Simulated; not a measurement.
Single-point calculation, with input and output: IrO

- system: IrO (4 atoms in the cell)
- method: DFT r2SCAN, scalar-relativistic, plane waves, PAW, no spin polarisation

The structure was built on a prototype by a generator; it need not be a known phase. It belongs to a series of runs on one base structure; here: volume nm: 1.1 V/V0. Figures and captions count atoms from 1; the log counts them from 0 in places.

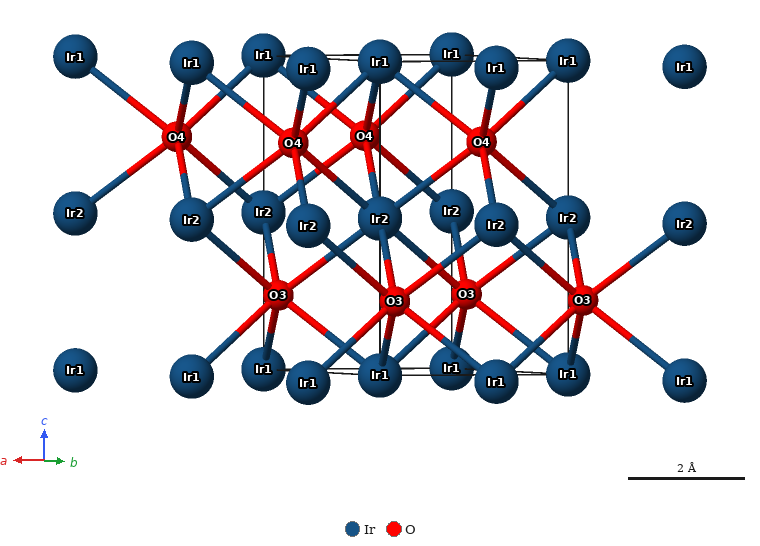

**Figure 1.** The structure as given in the input (ball-and-stick view of the cell of the calculation, repeated 2 × 2 × 1, seen at an oblique angle; atoms are numbered from 1 in the order of the input). An atom can appear more than once, as a periodic image. Near neighbours in the periodic cell (some may lie outside the picture): Ir has 6 O at 2.34 Å; O has 6 Ir at 2.34 Å.

**The input**
```yaml
crystal:
  lattice:
    - [3.3012258759, 0.0, 0.0]
    - [-1.6506129379, 2.8589454721, 0.0]
    - [0.0, 0.0, 5.4588257335]
  atoms:
    - { symbol: Ir, position: [0.0, 0.0, 0.0] }
    - { symbol: Ir, position: [0.0, 0.0, 0.5] }
    - { symbol: O, position: [0.3333333333, 0.6666666667, 0.25] }
    - { symbol: O, position: [0.6666666667, 0.3333333333, 0.75] }
basis:
  ecutwfc: 500
kpoints:
  mp_grid: { grid: [18, 18, 8] }
hamiltonian:
  xc: r2scan
scf:
  occupations: { method: gaussian, width: 0.1 }
output:
  forces: true
  stress: true
  eigenvalues: true
  write_density: true
  write_potential: true
  elf: true
  volumetric_format: npy
```

Machine: 1 thread of Intel Xeon @ 2.50GHz (Skylake/Cascade Lake), 189 GiB of memory available, shared host.

Launch command:
```bash
dft run input.yaml --threads 1 --pin off --max-ram 2560MiB --backend cpu --events-out ev --progress --plain --runs-dir out
```

**Log**
```
Engine: dft, x86_64-unknown-linux-gnu
Pseudopotentials: kind: paw
Pseudopotential: Ir, paw, valence charge 17, recommended cutoff 500 eV (meta_gga), Ir.paw
Pseudopotential: O, paw, valence charge 6, recommended cutoff 500 eV (meta_gga), O.paw
Functional definition: r2SCAN
  parameter k0 = 0.174
  parameter k1 = 0.065
  parameter a1 = 4.9479
  exchange = r2scan_x(k0 = k0, k1 = k1, a1 = a1)
  correlation = r2scan_c
Crystal: 4 atoms, lattice volume = 51.521 Å³
Basis set: ecut = 500 eV, 1291 PW (Γ), exchange–correlation on 100×100×160 points (64 copies of the dense FFT grid, shifted against one another)
Bands: 28, of which v1, the nominal top of the filled ones, is band 23 counted from 1 (22 counted from 0)
Symmetry: 24 space group operations
Space group: P63/mmc (ITA 194), of the structure as read, at distance tolerance 3.7e-5 Å
k-points: 185 of 2592
Non-local potential: Ir, projectors of the file, l = 0: 3, l = 1: 2, l = 2: 2, l = 3: 1
Non-local potential: O, projectors of the file, l = 0: 2, l = 1: 2, l = 2: 1
PAW form: soft (Blöchl's): semilocal exchange-correlation on the pseudo side does not see the compensation charge
PAW frozen core: Ir, regenerated for the run's functional (the file was generated under x = pbe(κ = 0.804, μ = 0.2195149727645171), c = pbe(β = 0.06672455060314922))
PAW frozen core: O, regenerated for the run's functional (the file was generated under x = pbe(κ = 0.804, μ = 0.2195149727645171), c = pbe(β = 0.06672455060314922))
PAW one-centre angular grid: Ir, 590 points (default); XC on 160 Gauss nodes
PAW one-centre angular grid: O, 302 points (default); XC on 160 Gauss nodes
Initial density: superposition of atomic densities (neutral atoms: chi_scale 0, normalization atom), corrected by the library's trained network
Initial wavefunctions: pseudopotential atomic-orbital guess
Functional: x = r2scan, c = r2scan; τ floored in thin density (d = 2e-4 eV/Å³)
SCF iter   1: F=—  HF=-25025.758333 eV  |F-HF|=—  |Δ(HF+E_count)|=         —  Δρ=1.63e-2  dr2=6.96e-2  dr2_τ=1.87e-1  ethr=1.77e-3  ⟨swp⟩=5.1  Hψ=18057  notcnv=0
preconditioner: auto → Kerker (q_TF=auto, 2.677 Å⁻¹)  [metal: Δε(μ)=0.006 eV  Ē_g=8.234 eV  σ=0.100 eV  W_gap=0.03  n_scr=22 (ndim 8)  ℏωp=28.3 eV  f_vac=0.004  D(μ)=4.61/eV (n_scr^D=54)]
SCF iter   2: F=—  HF=-25025.860205 eV  |F-HF|=—  |Δ(HF+E_count)|=   1.02e-1  Δρ=1.12e-2  dr2=3.36e-2  dr2_τ=3.66e-3  ethr=1.51e-4  ⟨swp⟩=2.9  Hψ=9664  notcnv=0  defer=45
SCF iter   3: F=—  HF=-25025.858890 eV  |F-HF|=—  |Δ(HF+E_count)|=   1.32e-3  Δρ=5.36e-3  dr2=7.32e-3  dr2_τ=1.22e-3  ethr=7.30e-5  ⟨swp⟩=2.1  Hψ=6819  notcnv=0  defer=45
SCF iter   4: F=—  HF=-25025.859744 eV  |F-HF|=—  |Δ(HF+E_count)|=   8.54e-4  Δρ=1.01e-3  dr2=2.31e-4  dr2_τ=8.35e-5  ethr=1.59e-5  ⟨swp⟩=2.6  Hψ=7497  notcnv=0  defer=45
SCF iter   5: F=—  HF=-25025.859856 eV  |F-HF|=—  |Δ(HF+E_count)|=   1.12e-4  Δρ=3.02e-4  dr2=5.07e-5  dr2_τ=5.49e-6  ethr=5.03e-7  ⟨swp⟩=2.6  Hψ=8673  notcnv=0  defer=45
SCF iter   6: F=—  HF=-25025.859866 eV  |F-HF|=—  |Δ(HF+E_count)|=   1.01e-5  Δρ=8.62e-5  dr2=2.82e-6  dr2_τ=3.17e-7  ethr=1.10e-7  ⟨swp⟩=2.7  Hψ=8328  notcnv=0  defer=45
SCF iter   7: F=—  HF=-25025.859867 eV  |F-HF|=—  |Δ(HF+E_count)|=   1.49e-6  Δρ=2.19e-5  dr2=1.58e-7  dr2_τ=1.43e-8  ethr=6.12e-9  ⟨swp⟩=2.4  Hψ=7959  notcnv=0  defer=45
SCF iter   8: F=-25025.859867 eV  HF=-25025.859867 eV  |F-HF|=1.71e-9  |Δ(HF+E_count)|=   9.53e-8  Δρ=2.67e-6  dr2=1.87e-9  dr2_τ=2.33e-10  ethr=2.17e-10  ⟨swp⟩=8.7  Hψ=30925  notcnv=0
SCF 1 converged in 8 iterations: F = -25025.859867 eV  dr2 = 1.87e-9
  greatest PAW one-centre occupation: 1.002 electrons in one spin orbital (limit 2), on the Ir atom at site 0 (counted from 0), in its partial waves of l = 1
```

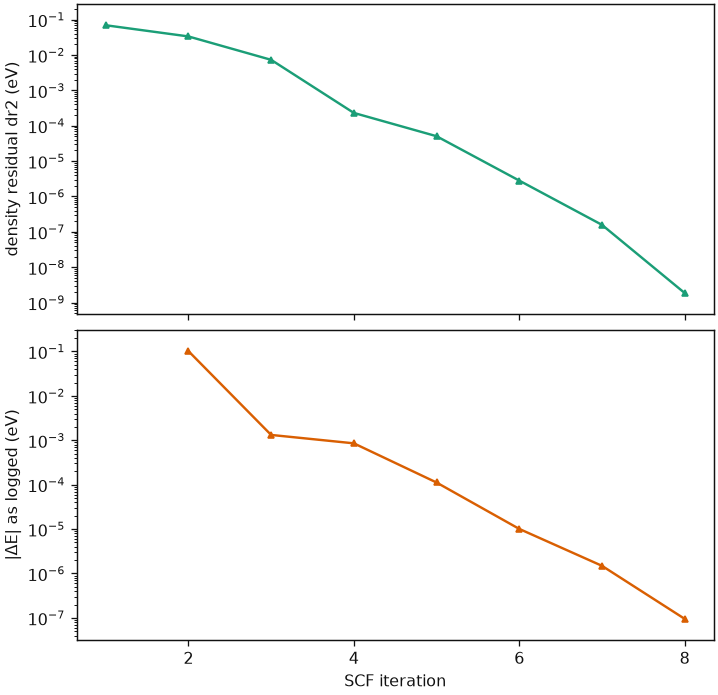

**Figure 2.** Convergence of the self-consistent field: density residual dr2 and size of the energy change against the SCF iteration. The residual falls at every step.

```
SCF converged after 8 iterations
Free energy (F): -25025.859867 eV
Harris-Foulkes:  -25025.859867 eV  (|F-HF|=1.71e-9)
Internal energy: -25025.837225 eV  (E = F + TS)
E sigma→0 (E₀):  -25025.848546 eV
Entropy (-TS):   -0.022642 eV (-5.661 meV/atom)
Fermi energy:    15.461206 eV
--- Per-component energies (eV) ---
  E_band       = -446.429270
  E_kinetic    = 1590.485899
  E_local      = -3458.991499  (includes V_loc(G=0)·N_el)
  E_nonlocal   = 246.888413
  E_hartree    = 1269.101886
  E_xc         = -649.617542
  E_vxc        = -865.099419  (∫ρ·V_xc dr)
  E_paw        = -18818.013044  (= ΣΔE_a)
  E_vpaw       = -551.430519  (= ΣTr[D̂ρ^β])
  E_aug_tail   = 0.001860  (compensation charges beyond the density's cutoff)
  E_vtau       = 53.512653  (kinetic-family band-sum trace: ∫τ·v_τ [+ j·A + Jᵃ·Aᵃ] dr)
  E_ewald      = -5204.995529
  E_core_change = -0.697669  (= ΣΔE_core)
  E_smearing   = -0.022642  (= −TS)
  E_closure    = 0.000000  (closes the sum)
  Σ components = -25025.859867   (vs F -25025.859867, Δ=0.00e0)
--- Forces (eV/Å), atoms counted from 1 ---
  atom   1  Ir     0.00000000    -0.00000000     0.00000000
  atom   2  Ir     0.00000000    -0.00000000     0.00000000
  atom   3  O      0.00000000    -0.00000000     0.00000000
  atom   4  O     -0.00000000     0.00000000     0.00000000
  max |Σ_I F_I| component: 9.25e-18 eV/Å
--- Stress (GPa, compression-positive) ---
      -15.905419       0.000000       0.000000
        0.000000     -15.905419       0.000000
        0.000000       0.000000     -23.361224
  P = ⅓ Tr σ = -18.3907 GPa (-183.907 kbar)
--- Band table (eV; the first three rows and the last of 185) ---
  k-point 0: bands = ["-78.5022", "-78.4788", "-35.2056", "-34.7798", "-34.6797", "-34.6797", "-34.6400", "-34.6400", "-5.6895", "-4.9189", "7.2321", "8.9302", "8.9302", "10.4824", "11.2051", "11.2748", "11.2748", "12.8203", "12.8203", "13.4453", "13.4453", "13.8489", "15.2946", "15.2946", "16.3747", "17.1177", "17.1177", "19.9550"]
  k-point 1: bands = ["-78.5013", "-78.4797", "-35.1897", "-34.7964", "-34.6781", "-34.6781", "-34.6415", "-34.6415", "-5.6617", "-4.9500", "7.3267", "8.9880", "8.9880", "10.4548", "11.0798", "11.0974", "11.0974", "12.8748", "12.8748", "13.5815", "13.5815", "14.1997", "15.2708", "15.2708", "16.0659", "17.0331", "17.0331", "19.5176"]
  k-point 2: bands = ["-78.4988", "-78.4822", "-35.1444", "-34.8435", "-34.6739", "-34.6739", "-34.6458", "-34.6458", "-5.5818", "-5.0379", "7.6037", "9.1586", "9.1586", "9.9818", "10.6944", "10.6944", "11.3563", "13.0323", "13.0323", "13.7891", "13.7891", "14.9811", "15.2386", "15.2931", "15.2931", "16.7891", "16.7891", "18.6859"]
  k-point 184: bands = ["-78.4878", "-78.4878", "-34.9836", "-34.9836", "-34.7105", "-34.7105", "-34.7090", "-34.7090", "-4.9955", "-4.9955", "8.5563", "8.5563", "8.9961", "8.9961", "9.2926", "9.2926", "13.5713", "13.5713", "13.8149", "13.8149", "14.7383", "14.7383", "14.9165", "14.9165", "17.4839", "17.4839", "20.9311", "20.9311"]
```

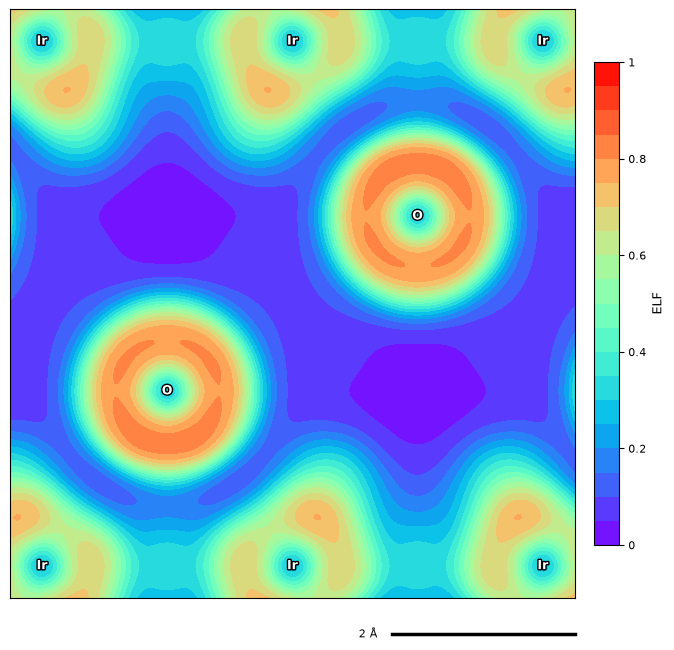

**Figure 3.** Electron localisation function on the (110) plane of the conventional cell. Ir–O (2.34 Å): the ELF is about 0.15 at the midpoint; a polar contact without a shared pair, in a metal. The strong features right at Ir lie inside the PAW spheres (semicore, d or f shells) and say nothing about bonding. In a PAW calculation such maps are meaningful between the atoms, not at the nuclei.

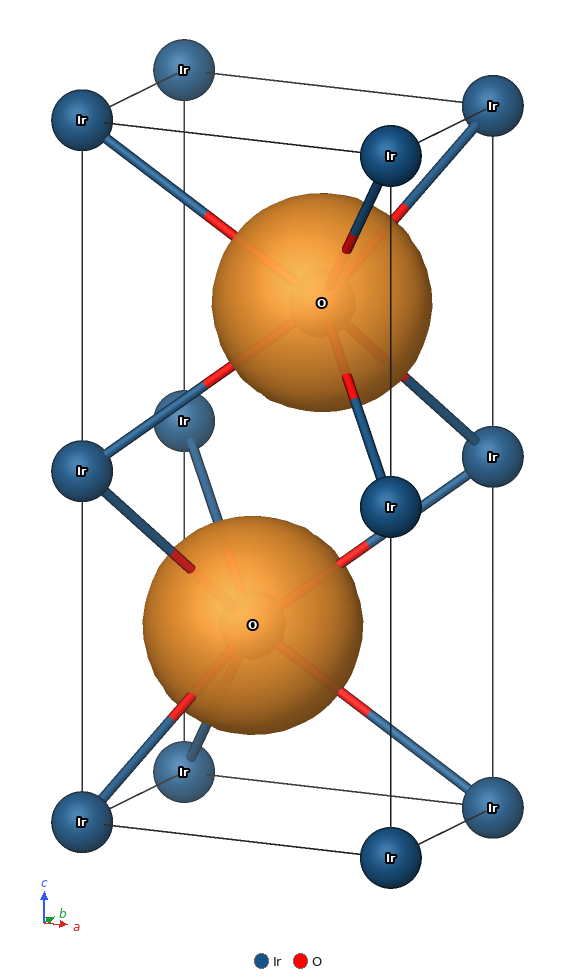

**Figure 4.** Isosurface of the electron localisation function at 0.6 (orange), seen slightly off an axis. Only the valence region is drawn (cores and ρ < 0.01 e/Å³ removed). Sticks mark near contacts. The outline is the cell set on symmetry axes. Values along the shortest contacts: Ir–O (2.34 Å): the ELF is about 0.15 at the midpoint (no shared pair; the contact is polar).

**Summary**

| quantity | value |
| --- | --- |
| outcome | converged |
| space group (tolerance 0.01 Å) | P6₃/mmc (194) |
| electrons treated | 46 |
| free energy | −25025.8599 eV |
| Fermi energy | 15.461 eV |
| gap on the k-point mesh | none (metallic) |
| pressure | −18.39 GPa |
| largest force (length of the vector) | under 0.001 eV/Å |
| wall time | 51 s |
| peak memory | 0.62 GiB |

**Notes**

Spin–orbit coupling is left out, which matters for Ir. The cell is under a tension of 18.4 GPa at this level, so it is not at its equilibrium volume.
